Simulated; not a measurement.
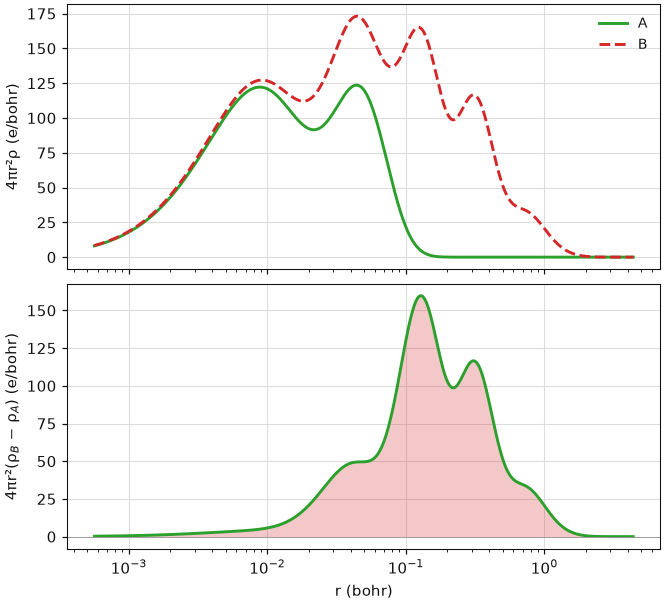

Two charge states of actinium were computed: Ac¹⁰⁺ in [Xe] 4f14 5d10 6s1 (high spin); Ac⁸⁰⁺ in [He] 2s2 2p5 (high spin). The calculation used the in-house radial solver at this level: scalar-relativistic Kohn-Sham, LDA (Slater exchange, VWN5 correlation), spin-polarised, spherical densities, finite nucleus.

The plot shows both radial densities and the radial density of run B less that of run A; on the logarithmic r axis, areas aren't charges.

Question: Assign A and B and describe the change of the density.

Answer: A is Ac⁸⁰⁺ in [He] 2s2 2p5 (high spin); B is Ac¹⁰⁺ in [Xe] 4f14 5d10 6s1 (high spin). B holds 70 electrons more than A where the difference is positive (most at r = 0.13 bohr) and hardly less anywhere, a net change of +70. The energy of B less that of A is −266.8 keV.

Timing: of two timed runs behind this, the shorter needed 0.07 s of wall time and the longer 0.24 s, on one thread (processor not recorded).
